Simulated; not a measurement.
H3OSSi (doublet)

| atom | x (Å) | y (Å) | z (Å) |
| --- | --- | --- | --- |
| O | -1.2878 | -0.5645 | -0.6287 |
| Si | 0.2370 | 0.0597 | -0.6708 |
| S | 0.9597 | 0.8252 | 1.1939 |
| H | -1.4907 | -1.1989 | 0.0616 |
| H | 0.1359 | 1.2274 | -1.5849 |
| H | 1.4459 | -0.3489 | 1.6288 |

Geometry: PBE0-D4/def2-TZVP.

Level of theory: UKS PBE0-D4/def2-TZVPP.

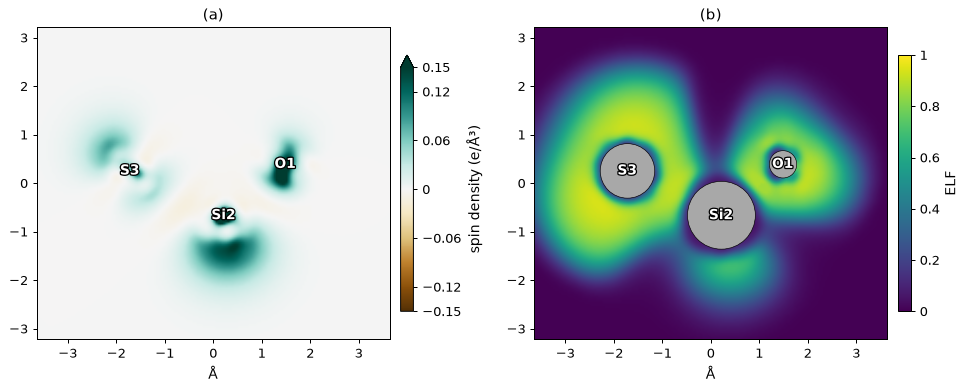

Figure 1. (a) spin density; (b) ELF on the plane of atoms O1, Si2 and S3. Grey discs cover the atomic cores in the ELF map.

What do the fields say about this system?

Answer.
- The plane passes through O, Si and S nuclei.
- Si–O (1.65 Å): the ELF peaks at about 0.90 between the atoms (a shared but strongly polarised pair).
- Si–S (2.14 Å): the ELF peaks at about 0.90 between the atoms (a covalent bond).
- The ELF also peaks beside S3 and O1, away from the bonds: non-bonding electrons, paired or unpaired.
- The unpaired spin (1 electron) lies mostly on Si2 (about 0.7), S3 (about 0.1) and O1 (about 0.1), in electrons by Hirshfeld's partition.

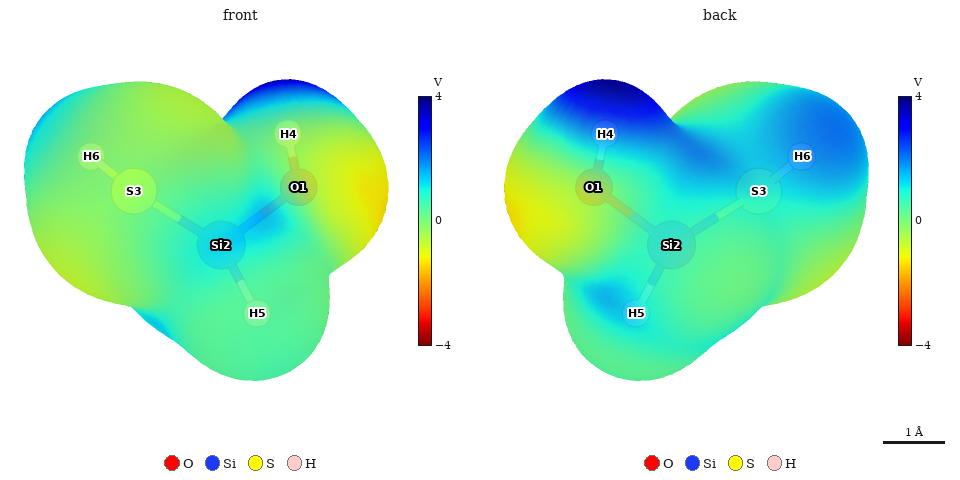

Figure 2. The molecular electrostatic potential painted on the density surface at 0.004 e/bohr³, seen from the front and from behind; red is negative and blue positive.

Where is the surface potential most negative and most positive?

Answer. The most negative region (about −1.3 V, or −30 kcal/mol for a unit charge) lies over O1, the most positive (about +3.7 V, or +85 kcal/mol for a unit charge) over H4. O1 is a likely acceptor of a hydrogen bond.

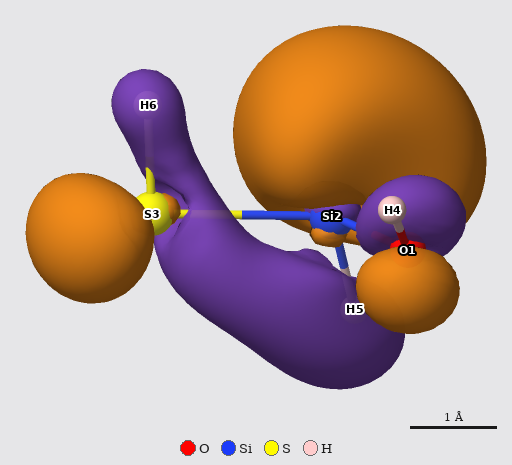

Figure 3. The LUMO (β) at ±0.1 Å⁻³ᐟ² (orange and purple are the two phases), seen at an oblique angle.

What is the character of this orbital?

Answer. It lies mainly on Si2 (about 65 %), S3 (about 15 %), O1 (about 10 %) and H5 (about 5 %). Its energy is −2.37 eV.

The PBE0-D4/def2-TZVPP run behind this (6 atoms in its input) took 3.4 s (wall time) on 2 threads of Arm Neoverse V1. Command: `dft run in.yaml --threads 2 --pin off --events-out ev --progress --plain --max-ram 4352MiB`. The host was shared, and the program was a development build.
